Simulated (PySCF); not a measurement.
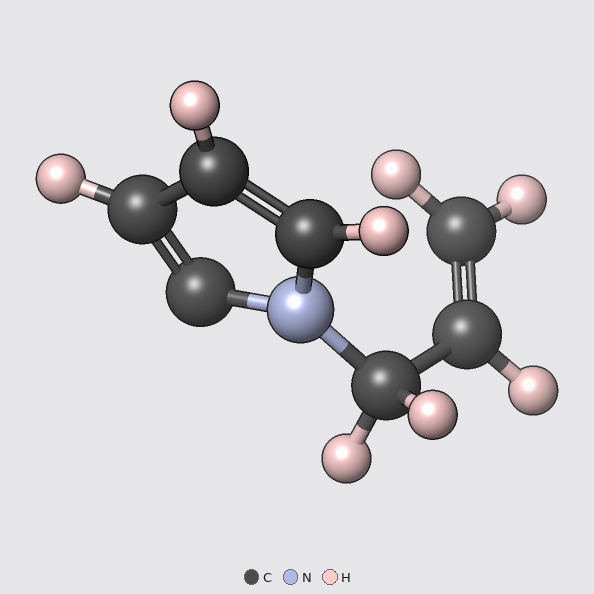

The species is neutral and a spin doublet. The geometry was computed by an optimisation with GFN2-xTB. No frequency run is at hand to confirm it as a minimum. Properties computed with UKS B3LYP, pcH-1 on C H N, non-relativistic (PySCF 2.14.0).

Computed properties:

The species is C7H8N (`C=CCn1[c]ccc1`).
- ⟨S²⟩ of the determinant: 0.758
- isotropic g value: 2.00206

The PySCF run behind this (16 atoms in its input) took 2.8 min of wall time on one thread of Intel Xeon at 2.5 GHz, with a peak memory of 0.96 GiB. The host was shared with other jobs, which can slow a run.
